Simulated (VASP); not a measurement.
# Gap of CdSe, level by level, part 2 of 6

Wanted: bands and gap of CdSe from one functional after another. LASPH is on for some levels and off for others; the table marks which. The start is a computed cell from the Materials Project.

VASP 6.6.1, plane waves and PAW; the level of theory is named at each step.

Still holding for the runs below: Spin-orbit coupling is off here; it would split degenerate levels, and it lifts a valence top of Se p states by about 0.1 eV.

So far, least gap on mesh and path (eV): step 2 (bands, level LDA, k 4×4×4) 0.278; step 3 (bands, level PBE, k 4×4×4) 0.532.

## 4. Bands with r2SCAN, k 4×4×4

This step: r2SCAN; plane waves and PAW (Cd, Se) (VASP 6.6.1).

r2SCAN adds the kinetic-energy density, costs more than a GGA and is run with LASPH.

The input, INCAR:

```
SYSTEM = CdSe
PREC = Accurate
ENCUT = 400
EDIFF = 1E-06
NELM = 100
ISMEAR = 0
SIGMA = 0.02
LREAL = .FALSE.
ALGO = Normal
METAGGA = R2SCAN
LASPH = .TRUE.
NBANDS = 21
LORBIT = 11
LWAVE = .FALSE.
LCHARG = .FALSE.
KPAR = 4
```

The input, POSCAR:

```
CdSe
1.0
    0.0000000000      3.0702711986      3.0702711986
    3.0702711986      0.0000000000      3.0702711986
    3.0702711986      3.0702711986      0.0000000000
Cd Se
1 1
Direct
    0.0000000000      0.0000000000      0.0000000000
    0.7500000000      0.7500000000      0.7500000000
```

The input, KPOINTS:

```
Automatic mesh
0
Gamma
4 4 4
0 0 0
```

The input, KPOINTS_OPT:

```
Line mode
16
Line-mode
Reciprocal
  0.00000000   0.00000000   0.00000000 GAMMA
  0.50000000   0.00000000   0.50000000 X

  0.50000000   0.00000000   0.50000000 X
  0.50000000   0.25000000   0.75000000 W

  0.50000000   0.25000000   0.75000000 W
  0.37500000   0.37500000   0.75000000 K

  0.37500000   0.37500000   0.75000000 K
  0.00000000   0.00000000   0.00000000 GAMMA

  0.00000000   0.00000000   0.00000000 GAMMA
  0.50000000   0.50000000   0.50000000 L

  0.50000000   0.50000000   0.50000000 L
  0.62500000   0.25000000   0.62500000 U

  0.62500000   0.25000000   0.62500000 U
  0.50000000   0.25000000   0.75000000 W

  0.50000000   0.25000000   0.75000000 W
  0.50000000   0.50000000   0.50000000 L

  0.50000000   0.50000000   0.50000000 L
  0.37500000   0.37500000   0.75000000 K

  0.62500000   0.25000000   0.62500000 U
  0.50000000   0.00000000   0.50000000 X
```

PAW data sets: Cd and Se (PBE family, release 64).

Command:

```console
$ mpirun -np 4 vasp_std
```

Numbers of over 12 decimals in the logs are rounded to 6 here.

Log:

```text
[banner, memory and clock lines left out]
running    4 mpi-ranks, on    1 nodes
[...]
[... a notice as in an earlier step ...]

 LDA part: xc-table for (None), standard interpolation
 POSCAR, INCAR and KPOINTS ok, starting setup
[...]
entering main loop
       N       E                     dE             d eps       ncg     rms          rms(c)
DAV:   1     0.681462795265E+02    0.68146E+02   -0.74534E+03   352   0.640E+02
DAV:   2    -0.364781887915E+02   -0.10462E+03   -0.98469E+02   386   0.193E+02
DAV:   3    -0.407540235830E+02   -0.42758E+01   -0.42569E+01   401   0.411E+01
DAV:   4    -0.407702954560E+02   -0.16272E-01   -0.16270E-01   376   0.254E+00
[...]
DAV:  12    -0.358739254336E+02   -0.60741E-05   -0.92443E-05   376   0.923E-02    0.264E-02
DAV:  13    -0.358739214145E+02    0.40191E-05   -0.66351E-06   386   0.300E-02    0.558E-03
DAV:  14    -0.358739207771E+02    0.63733E-06   -0.11620E-06   245   0.107E-02
   1 F= -.35873921E+02 E0= -.35873921E+02  d E =-.889510E-38
 Start KPOINTS_OPT (optional k-point list driver)
k-point batch [1-8\160]
       N       E                     dE             ncg
DAV:   1     0.856348117587E+02   -0.67436E+03      336
DAV:   2    -0.767193603898E+03   -0.85283E+03      391
DAV:   3    -0.802819108153E+03   -0.35626E+02      401
DAV:   4    -0.802950284144E+03   -0.13118E+00      396
DAV:   5    -0.802950967565E+03   -0.68342E-03      401
DAV:   6    -0.802950974353E+03   -0.67882E-05      386
DAV:   7    -0.802950974423E+03   -0.69804E-07      289
[...]
k-point batch [153-160\160]
       N       E                     dE             ncg
DAV:   1    -0.409642402194E+02   -0.43604E+04      352
DAV:   2    -0.842259626455E+03   -0.80130E+03      376
DAV:   3    -0.873910717215E+03   -0.31651E+02      396
DAV:   4    -0.874037400840E+03   -0.12668E+00      401
DAV:   5    -0.874038214643E+03   -0.81380E-03      416
DAV:   6    -0.874038224196E+03   -0.95528E-05      386
DAV:   7    -0.874038224311E+03   -0.11448E-06      360
```

It took 25 s on 4 MPI ranks of Intel Xeon 6975P-C (Granite Rapids), shared host; peak memory 0.61 GiB; 97 s of CPU time.

Parts of OUTCAR (step 4):

```text
  Total       -0.0500940     -0.0500940     -0.0500940      0.0000000     -0.0000000     -0.0000000
  in kB       -1.3865505     -1.3865505     -1.3865505      0.0000000     -0.0000000     -0.0000000
  external PRESSURE =      -1.3865505 kB  Pullay stress =       0.0000000 kB

 POSITION                                       TOTAL-FORCE (eV/Angst)
 -----------------------------------------------------------------------------------
      0.00000      0.00000      0.00000        -0.000000     -0.000000      0.000000
      4.60541      4.60541      4.60541         0.000000      0.000000     -0.000000
 -----------------------------------------------------------------------------------
    total drift:                                0.000003      0.000003      0.000003

  FREE ENERGIE OF THE ION-ELECTRON SYSTEM (eV)
  ---------------------------------------------------
  free  energy   TOTEN  =       -35.8739207771 eV

  energy  without entropy=      -35.8739207771  energy(sigma->0) =      -35.87392078

[... 2 parts as in an earlier step ...]

[... 1 further part left out ...]
[key lines of the parts left out:]
E-fermi :   0.6213
```

The PAW data sets were made with PBE, which is usual practice but a small mismatch for other functionals.

The electronic bands at the labelled points (eV, zero at the valence-band top; v1 is the highest filled band, c1 the lowest empty one):

```
    point     v4     v3     v2     v1    c1    c2    c3     c4
        Γ  -7.73   0.00   0.00   0.00  1.01  6.46  6.46   6.46
        X  -7.38  -3.96  -1.79  -1.79  3.49  4.11  9.54  10.77
        W  -7.26  -3.85  -2.18  -2.12  5.40  5.50  6.99   8.01
        K  -7.30  -3.89  -2.45  -1.46  4.08  5.49  8.66   9.11
        Γ  -7.73   0.00   0.00   0.00  1.01  6.46  6.46   6.46
        L  -7.44  -4.27  -0.72  -0.72  2.81  6.90  6.90   7.72
        U  -7.30  -3.89  -2.45  -1.46  4.08  5.49  8.66   9.11
        W  -7.26  -3.85  -2.18  -2.12  5.40  5.50  6.99   8.01
        L  -7.44  -4.27  -0.72  -0.72  2.81  6.90  6.90   7.72
        K  -7.30  -3.89  -2.45  -1.46  4.08  5.49  8.66   9.11
jump to U  -7.30  -3.89  -2.45  -1.46  4.08  5.49  8.66   9.11
        X  -7.38  -3.96  -1.79  -1.79  3.49  4.11  9.54  10.77
```

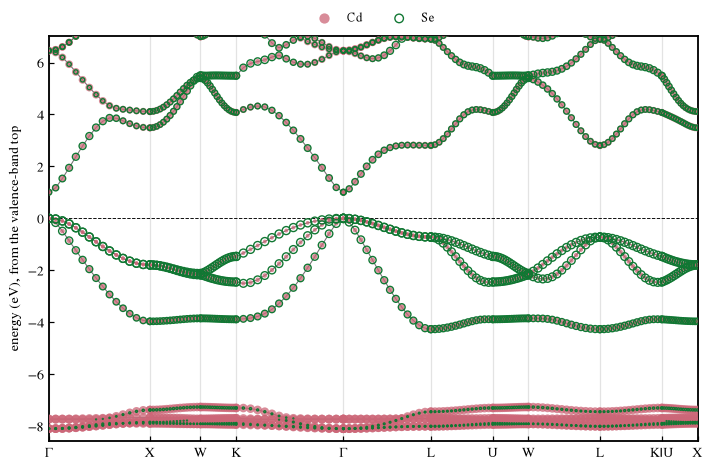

Electronic bands along the path; dots are coloured as in the legend, and their area grows with the weight.

The gap is 1.01 eV, direct at Γ. Against LDA that is +0.73 eV; this run took 3.8 times the core time.

## 5. Bands with TB-mBJ, k 4×4×4

This step: TB-mBJ; plane waves and PAW (Cd, Se) (VASP 6.6.1).

TB-mBJ is a local potential fitted to gaps: it costs far less than a hybrid but gives no energy.

INCAR: that of step 4 with these lines changed.

```diff
@@ -4,3 +4,3 @@
 EDIFF = 1E-06
-NELM = 100
+NELM = 150
 ISMEAR = 0
@@ -9,3 +9,3 @@
 ALGO = Normal
-METAGGA = R2SCAN
+METAGGA = MBJ
 LASPH = .TRUE.
```

POSCAR is that of step 4.

KPOINTS is that of step 4.

KPOINTS_OPT is that of step 4.

Command:

```console
$ mpirun -np 4 vasp_std
```

Log:

```text
[... set-up lines as in an earlier step ...]
 entering main loop
       N       E                     dE             d eps       ncg     rms          rms(c)
DAV:   1     0.498071009028E+03    0.49807E+03   -0.72983E+03   352   0.626E+02
DAV:   2     0.395822486511E+03   -0.10225E+03   -0.96533E+02   386   0.191E+02
DAV:   3     0.391866469835E+03   -0.39560E+01   -0.39389E+01   401   0.389E+01
DAV:   4     0.391851292304E+03   -0.15178E-01   -0.15176E-01   366   0.243E+00
[...]
DAV:  39     0.394071910128E+03   -0.50618E-05   -0.44350E-11   198   0.312E-05    0.363E-05
DAV:  40     0.394071902512E+03   -0.76159E-05   -0.76830E-12   193   0.187E-05    0.999E-06
DAV:  41     0.394071902417E+03   -0.95011E-07   -0.41532E-12   198   0.187E-05
   1 F= 0.39407190E+03 E0= 0.39407190E+03  d E =-.107197E-23
 Start KPOINTS_OPT (optional k-point list driver)
k-point batch [1-8\160]
       N       E                     dE             ncg
DAV:   1     0.186816846029E+03   -0.57318E+03      336
DAV:   2    -0.649540158568E+03   -0.83636E+03      391
DAV:   3    -0.682602993189E+03   -0.33063E+02      401
DAV:   4    -0.682736852841E+03   -0.13386E+00      406
DAV:   5    -0.682737774262E+03   -0.92142E-03      401
DAV:   6    -0.682737785348E+03   -0.11085E-04      396
DAV:   7    -0.682737785494E+03   -0.14622E-06      287
[...]
k-point batch [153-160\160]
       N       E                     dE             ncg
DAV:   1     0.674730161282E+02   -0.42519E+04      352
DAV:   2    -0.715814014515E+03   -0.78329E+03      376
DAV:   3    -0.745549275780E+03   -0.29735E+02      401
DAV:   4    -0.745686436409E+03   -0.13716E+00      391
DAV:   5    -0.745687638136E+03   -0.12017E-02      416
DAV:   6    -0.745687655623E+03   -0.17486E-04      396
DAV:   7    -0.745687655888E+03   -0.26490E-06      360
```

It took 17 s on 4 MPI ranks; peak memory 0.61 GiB.

From OUTCAR (step 5):

```text
  Total      -29.7965689    -29.7965689    -29.7965689      0.0000000     -0.0000000      0.0000000
  in kB     -824.7391826   -824.7391826   -824.7391826      0.0000000     -0.0000000      0.0000000
  external PRESSURE =    -824.7391826 kB  Pullay stress =       0.0000000 kB

 POSITION                                       TOTAL-FORCE (eV/Angst)
 -----------------------------------------------------------------------------------
      0.00000      0.00000      0.00000         0.000000      0.000000      0.000000
      4.60541      4.60541      4.60541        -0.000000     -0.000000     -0.000000
 -----------------------------------------------------------------------------------
    total drift:                                0.000007      0.000007      0.000006

  FREE ENERGIE OF THE ION-ELECTRON SYSTEM (eV)
  ---------------------------------------------------
  free  energy   TOTEN  =       394.0719024169 eV

  energy  without entropy=      394.0719024169  energy(sigma->0) =      394.07190242

[... 2 parts as in an earlier step ...]

[... 1 further part left out ...]
[key lines of the parts left out:]
E-fermi :   1.1250
```

This functional is a potential without an energy, so its energies, forces and stress mean nothing and are not read.

The electronic bands at the labelled points (eV, zero at the valence-band top; v1 is the highest filled band, c1 the lowest empty one):

```
    point     v4     v3     v2     v1    c1    c2     c3     c4
        Γ  -7.42   0.00   0.00   0.00  1.91  6.77   6.77   6.77
        X  -7.07  -3.47  -1.56  -1.56  4.22  4.60  10.02  11.14
        W  -6.98  -3.36  -1.89  -1.81  5.71  6.02   7.46   8.40
        K  -7.01  -3.39  -2.11  -1.28  4.67  5.92   9.05   9.28
        Γ  -7.42   0.00   0.00   0.00  1.91  6.77   6.77   6.77
        L  -7.15  -3.73  -0.63  -0.63  3.48  7.18   7.18   8.43
        U  -7.01  -3.39  -2.11  -1.28  4.67  5.92   9.05   9.28
        W  -6.98  -3.36  -1.89  -1.81  5.71  6.02   7.46   8.40
        L  -7.15  -3.73  -0.63  -0.63  3.48  7.18   7.18   8.43
        K  -7.01  -3.39  -2.11  -1.28  4.67  5.92   9.05   9.28
jump to U  -7.01  -3.39  -2.11  -1.28  4.67  5.92   9.05   9.28
        X  -7.07  -3.47  -1.56  -1.56  4.22  4.60  10.02  11.14
```

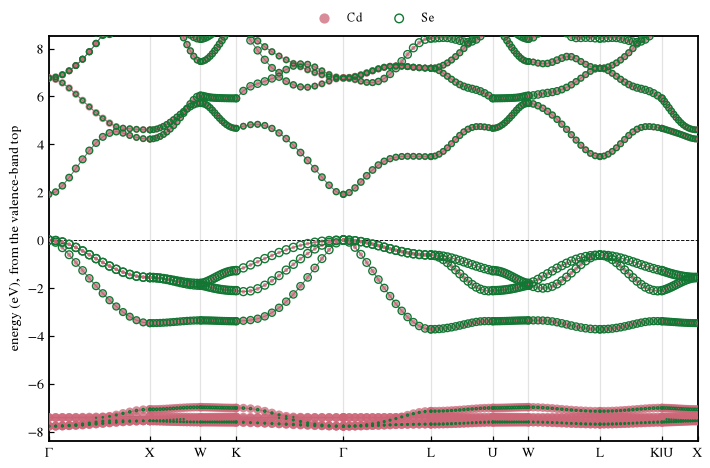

Electronic bands along the path; dots are coloured as in the legend, and their area grows with the weight.

The gap is 1.91 eV, direct at Γ. Against LDA that is +1.63 eV; this run took 2.5 times the core time.

## 6. Bands with AM05, k 4×4×4

This step: AM05; plane waves and PAW (Cd, Se) (VASP 6.6.1).

AM05 is built from the electron gas and the surface model, and does well on lattice constants.

INCAR: that of step 5 with these lines changed.

```diff
@@ -4,3 +4,3 @@
 EDIFF = 1E-06
-NELM = 150
+NELM = 100
 ISMEAR = 0
@@ -9,4 +9,3 @@
 ALGO = Normal
-METAGGA = MBJ
-LASPH = .TRUE.
+GGA = AM
 NBANDS = 21
```

POSCAR is that of step 5.

KPOINTS is that of step 5.

KPOINTS_OPT is that of step 5.

Command:

```console
$ mpirun -np 4 vasp_std
```

Log:

```text
[banner, memory and clock lines left out]
running    4 mpi-ranks, on    1 nodes
[...]
[... a notice as in an earlier step ...]

 LDA part: xc-table for (Slater+PW92), standard interpolation
 POSCAR, INCAR and KPOINTS ok, starting setup
[...]
entering main loop
       N       E                     dE             d eps       ncg     rms          rms(c)
DAV:   1     0.100569413494E+03    0.10057E+03   -0.73572E+03   352   0.628E+02
DAV:   2    -0.187412301912E+01   -0.10244E+03   -0.96591E+02   386   0.190E+02
DAV:   3    -0.603446613454E+01   -0.41603E+01   -0.41419E+01   401   0.399E+01
DAV:   4    -0.605096114633E+01   -0.16495E-01   -0.16494E-01   371   0.251E+00
[...]
DAV:  10    -0.564740616136E+01   -0.89432E-04   -0.16146E-04   376   0.128E-01    0.460E-02
DAV:  11    -0.564749267703E+01   -0.86516E-04   -0.13275E-04   361   0.550E-02    0.194E-02
DAV:  12    -0.564749249805E+01    0.17898E-06   -0.14956E-06   377   0.808E-03
   1 F= -.56474925E+01 E0= -.56474925E+01  d E =-.672652E-27
 Start KPOINTS_OPT (optional k-point list driver)
k-point batch [1-8\160]
       N       E                     dE             ncg
DAV:   1     0.116515738250E+03   -0.64348E+03      336
DAV:   2    -0.709492117833E+03   -0.82601E+03      391
DAV:   3    -0.743937693918E+03   -0.34446E+02      401
DAV:   4    -0.744072141951E+03   -0.13445E+00      406
DAV:   5    -0.744072782101E+03   -0.64015E-03      396
DAV:   6    -0.744072787867E+03   -0.57655E-05      401
DAV:   7    -0.744072787923E+03   -0.56100E-07      279
[...]
k-point batch [153-160\160]
       N       E                     dE             ncg
DAV:   1    -0.575810222872E+01   -0.43252E+04      352
DAV:   2    -0.783743544324E+03   -0.77799E+03      376
DAV:   3    -0.814350136292E+03   -0.30607E+02      401
DAV:   4    -0.814477459349E+03   -0.12732E+00      391
DAV:   5    -0.814478181879E+03   -0.72253E-03      416
DAV:   6    -0.814478189656E+03   -0.77775E-05      386
DAV:   7    -0.814478189748E+03   -0.91991E-07      352
```

Wall time 7.6 s (4 MPI ranks); peak memory 0.59 GiB.

OUTCAR, selected parts (step 6):

```text
  Total       -0.2642104     -0.2642104     -0.2642104      0.0000000      0.0000000      0.0000000
  in kB       -7.3130805     -7.3130805     -7.3130805      0.0000000      0.0000000      0.0000000
  external PRESSURE =      -7.3130805 kB  Pullay stress =       0.0000000 kB

 POSITION                                       TOTAL-FORCE (eV/Angst)
 -----------------------------------------------------------------------------------
      0.00000      0.00000      0.00000         0.000000      0.000000      0.000000
      4.60541      4.60541      4.60541        -0.000000     -0.000000     -0.000000
 -----------------------------------------------------------------------------------
    total drift:                                0.000002      0.000002      0.000002

  FREE ENERGIE OF THE ION-ELECTRON SYSTEM (eV)
  ---------------------------------------------------
  free  energy   TOTEN  =        -5.6474924981 eV

  energy  without entropy=       -5.6474924981  energy(sigma->0) =       -5.64749250

[... 2 parts as in an earlier step ...]

[... 1 further part left out ...]
[key lines of the parts left out:]
E-fermi :   0.8408
```

The electronic bands at the labelled points (eV, zero at the valence-band top; v1 is the highest filled band, c1 the lowest empty one):

```
    point     v4     v3     v2     v1    c1    c2    c3     c4
        Γ  -7.52   0.00   0.00   0.00  0.51  5.87  5.87   5.87
        X  -7.18  -4.00  -1.77  -1.77  3.19  3.69  9.01  10.01
        W  -7.07  -3.90  -2.14  -2.10  4.87  5.24  6.38   7.62
        K  -7.10  -3.93  -2.41  -1.45  3.69  5.08  8.23   8.49
        Γ  -7.52   0.00   0.00   0.00  0.51  5.87  5.87   5.87
        L  -7.24  -4.26  -0.72  -0.72  2.31  6.40  6.40   7.37
        U  -7.10  -3.93  -2.41  -1.45  3.69  5.08  8.23   8.49
        W  -7.07  -3.90  -2.14  -2.10  4.87  5.24  6.38   7.62
        L  -7.24  -4.26  -0.72  -0.72  2.31  6.40  6.40   7.37
        K  -7.10  -3.93  -2.41  -1.45  3.69  5.08  8.23   8.49
jump to U  -7.10  -3.93  -2.41  -1.45  3.69  5.08  8.23   8.49
        X  -7.18  -4.00  -1.77  -1.77  3.19  3.69  9.01  10.01
```

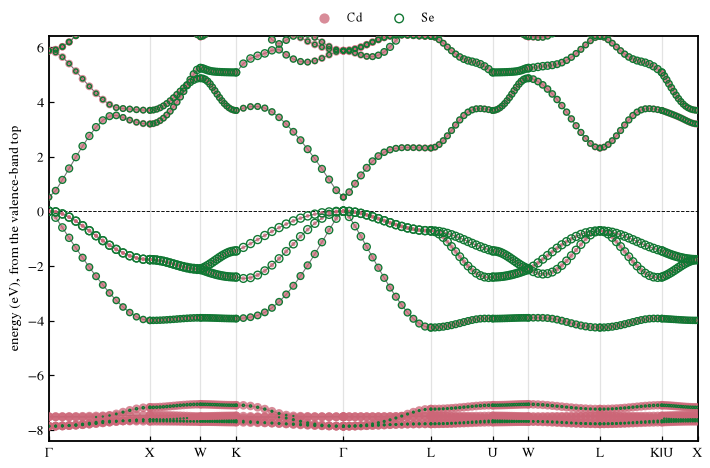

Electronic bands along the path; dots are coloured as in the legend, and their area grows with the weight.

The gap is 0.51 eV, direct at Γ. Against LDA that is +0.24 eV; the cost is about the same.

## 7. Starting orbitals for the hybrid with PBE, k 4×4×4

This step: PBE; plane waves and PAW (Cd, Se) (VASP 6.6.1).

A hybrid converges badly from random orbitals, so a cheap semilocal run writes a WAVECAR on the same mesh first.

The input, INCAR:

```
SYSTEM = CdSe
PREC = Accurate
ENCUT = 400
EDIFF = 1E-05
NELM = 100
ISMEAR = 0
SIGMA = 0.02
LREAL = .FALSE.
ALGO = Normal
GGA = PE
NBANDS = 15
LORBIT = 11
LWAVE = .TRUE.
LCHARG = .FALSE.
KPAR = 4
```

POSCAR is that of step 6.

KPOINTS is that of step 6.

Command:

```console
$ mpirun -np 4 vasp_std
```

Log:

```text
[... set-up lines as in an earlier step ...]
 entering main loop
       N       E                     dE             d eps       ncg     rms          rms(c)
DAV:   1     0.963064293155E+02    0.96306E+02   -0.75900E+03   248   0.866E+02
DAV:   2    -0.204460590129E+01   -0.98351E+02   -0.94390E+02   289   0.244E+02
DAV:   3    -0.582168602180E+01   -0.37771E+01   -0.37714E+01   296   0.493E+01
DAV:   4    -0.583840628324E+01   -0.16720E-01   -0.16720E-01   303   0.318E+00
DAV:   5    -0.583850719956E+01   -0.10092E-03   -0.10092E-03   296   0.221E-01    0.594E+00
DAV:   6    -0.546238100882E+01    0.37613E+00   -0.58459E-01   316   0.928E+00    0.474E+00
DAV:   7    -0.543842209785E+01    0.23959E-01   -0.15948E-01   261   0.274E+00    0.207E+00
DAV:   8    -0.543950983374E+01   -0.10877E-02   -0.14595E-02   254   0.154E+00    0.251E-01
DAV:   9    -0.543973407995E+01   -0.22425E-03   -0.16528E-03   268   0.539E-01    0.497E-02
DAV:  10    -0.543982343736E+01   -0.89357E-04   -0.20168E-04   261   0.183E-01    0.475E-02
DAV:  11    -0.543987678919E+01   -0.53352E-04   -0.92825E-05   254   0.620E-02    0.166E-02
DAV:  12    -0.543987623300E+01    0.55618E-06   -0.36136E-06   211   0.254E-02
   1 F= -.54398762E+01 E0= -.54398762E+01  d E =-.217935E-31
 writing wavefunctions
```

It took 1.6 s on 4 MPI ranks; peak memory 0.55 GiB.

OUTCAR, selected parts (step 7):

```text
   k-points           NKPTS =      8   k-points in BZ     NKDIM =      8   number of bands    NBANDS=     15

   NELECT =      18.0000    total number of electrons

 E-fermi :   0.9096

 k-point     1 :       0.0000    0.0000    0.0000
  band No.  band energies     occupation
    ...
      5      -6.7809      2.00000
      6      -6.7809      2.00000
      7       0.7479      2.00000
      8       0.7479      2.00000
      9       0.7479      2.00000
     10       1.2800      0.00000
     11       6.6588      0.00000
     12       6.6588      0.00000
     13       6.6589      0.00000
     14      10.4041      0.00000
    ...

  Total        0.5023048      0.5023048      0.5023048      0.0000000      0.0000000      0.0000000
  in kB       13.9032937     13.9032937     13.9032937      0.0000000      0.0000000      0.0000000
  external PRESSURE =      13.9032937 kB  Pullay stress =       0.0000000 kB

  FREE ENERGIE OF THE ION-ELECTRON SYSTEM (eV)
  ---------------------------------------------------
  free  energy   TOTEN  =        -5.4398762330 eV

  energy  without entropy=       -5.4398762330  energy(sigma->0) =       -5.43987623

[... 8 parts as in an earlier step ...]

[... 9 further parts left out ...]
```

The gap is read on the k-mesh alone, so it is an upper bound where the band edges lie off the mesh.

A gap read on the k-mesh alone can miss the band edges.

This step gave:

| Quantity | Value |
| --- | --- |
| bands | 15 |
| free energy (TOTEN) | -5.440 eV |
| Fermi energy | 0.9096 eV |
| pressure | 1.390 GPa |
| gap on the k-mesh | 0.5321 eV |
| least direct gap on the k-mesh | 0.5321 eV |

(Part 2 of 6 ends here.)

[Lines on the potential files, build, host, timing and source positions are cut from VASP's logs without a mark.]

[Logs are printed without paths, hosts, clocks, repeated set-up lines and the standing remarks that a program may print on its own settings, such as how far it seeks lower states.]

[Hosts, paths, dates, database ids (printed as entryN), source tags and the programs' standing remarks are cut or masked in the printed files.]

[A measured line is paired with the nearest computed mode of its activity, which favours agreement.]

[In band tables of VASP the shares of atoms and orbitals are scaled to a sum of 1 inside the atoms' spheres.]
